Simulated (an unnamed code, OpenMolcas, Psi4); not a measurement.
## C3H4F2 (SMILES C/C(F)=C\F): methods side by side

C3H4F2 has 9 atoms, charge 0, and is taken as a singlet. As SMILES, `C/C(F)=C\F`. Geometry: relaxed at PBE0-D4/def2-TZVP.

```xyz
9

C    -0.0836   -0.9056   -0.7071
C     0.4636    0.1938    0.1109
F     1.8039    0.3066    0.0672
C    -0.1908    1.0618    0.8647
F    -1.5259    1.0182    0.9628
H    -1.1689   -0.9341   -0.6233
H     0.3243   -1.8647   -0.3768
H     0.1890   -0.7701   -1.7573
H     0.2769    1.8479    1.4419
```

Quantity: the electronic atomisation energy, in eV. The values are calculated. Electronic energies at fixed atoms, without zero-point motion or spin-orbit coupling.

| level | kind | program | value (eV) | less CCSD(T)/6-31G* |
| --- | --- | --- | --- | --- |
| SVWN5/6-31G* (spherical functions) | LDA | OpenMolcas | 44.99 | +9.86 |
| PBE/6-31G* (spherical functions) | GGA | OpenMolcas | 39.67 | +4.54 |
| M06-L/6-31G* (spherical functions) | meta-GGA | OpenMolcas | 37.98 | +2.85 |
| M06-2X/6-31G* (spherical functions) | hybrid meta-GGA | OpenMolcas | 38.24 | +3.11 |
| B3LYP/6-31G* (Cartesian functions) | global hybrid | OpenMolcas | 38.00 | +2.87 |
| PBE-QIDH/6-31G* (spherical functions) | double hybrid | unnamed code | 37.16 | +2.03 |
| RPA@PBE/6-31G* (spherical functions) | RPA | unnamed code | 33.33 | -1.80 |
| RPA@PBE0/6-31G* (spherical functions) | RPA | unnamed code | 34.33 | -0.80 |
| MP2/6-31G* (spherical functions) | perturbation theory | Psi4 | 35.93 | +0.80 |
| CCSD(T)/6-31G* (spherical functions) | coupled cluster or CI | OpenMolcas | 35.13 | 0.00 |

CCSD(T)/6-31G* (spherical functions) is the highest level here, not the true value. Correlated wave functions underbind in double-zeta sets. The values span 33.33 to 44.99 eV.

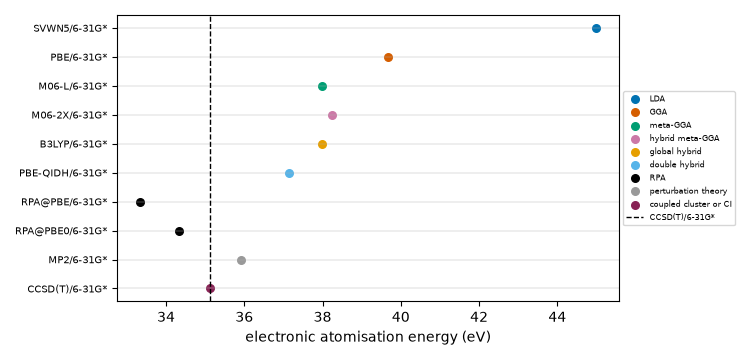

The values of the table, level by level.

Wall times: unnamed code (12 runs), 0.1 to 11 s each. They ran on one thread of various Arm Neoverse and Intel Xeon processors. The times give a sense of scale. The hosts were shared, and the unnamed code was a development build.
